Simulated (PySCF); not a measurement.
BeO

```tsv
atom	x (Å)	y (Å)	z (Å)
Be	0.0000	0.0000	-0.8571
O	0.0000	0.0000	0.4829
```

Method: PBE0/aug-cc-pVDZ(-PP), non-relativistic Hamiltonian with scalar-relativistic core potentials where named, at a bond length of 1.340 Å (PySCF).

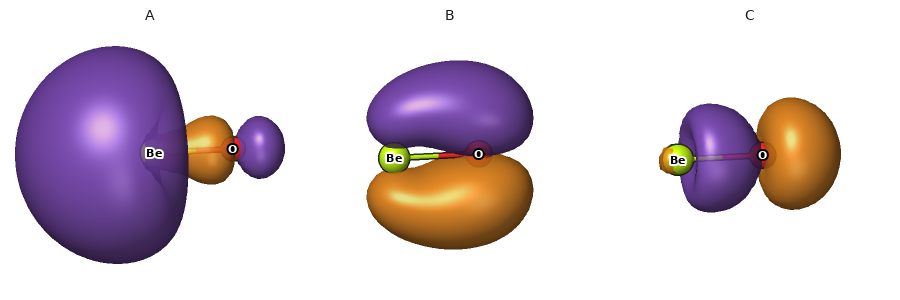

Figure 1. Three frontier orbitals, each drawn at the value that holds 80 % of its norm (orange and purple are the two phases), in no order; of a degenerate pair one member is drawn.

> Name the orbitals and rank them from lowest to highest energy.

Orbital C: σ, occupied, −8.45 eV; mainly on O (75 %).
Orbital B: π, occupied, −7.40 eV; mainly on O (80 %).
Orbital A: σ, empty, −4.07 eV; mainly on Be (85 %).

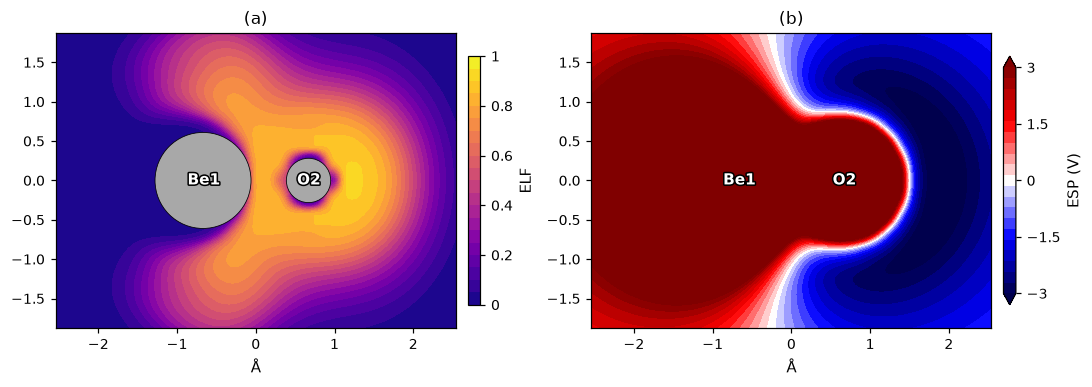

Figure 2. (a) electron localisation function; (b) electrostatic potential on a plane that holds the molecular axis. Grey discs cover the atomic cores in the ELF map.

> Interpret the plot.

The plane passes through Be and O nuclei.
Be–O (1.34 Å): the ELF peaks at about 0.85 in the valence shell of O, 0.6 Å from its nucleus, and is about 0.75 at the midpoint.
The ELF also peaks beside O2, away from the bonds: lone-pair regions.
Outside the dense part of the molecule the potential is most negative (−3.4 V) near O2.

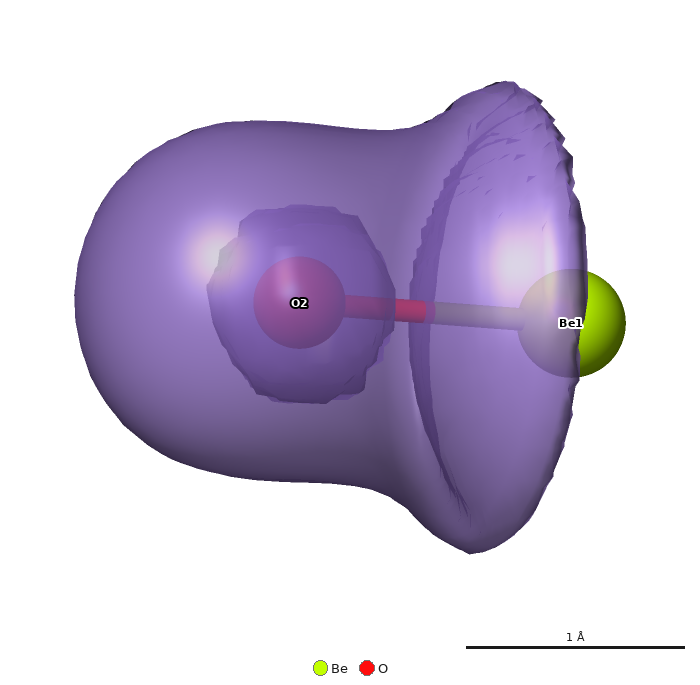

Figure 3. Isosurface of the electron localisation function at 0.75 (purple), seen from one side. Core shells and regions of very low density are left out.

> Where are the electrons localised?

The ELF exceeds this value in one region wrapped around O (its valence shell).
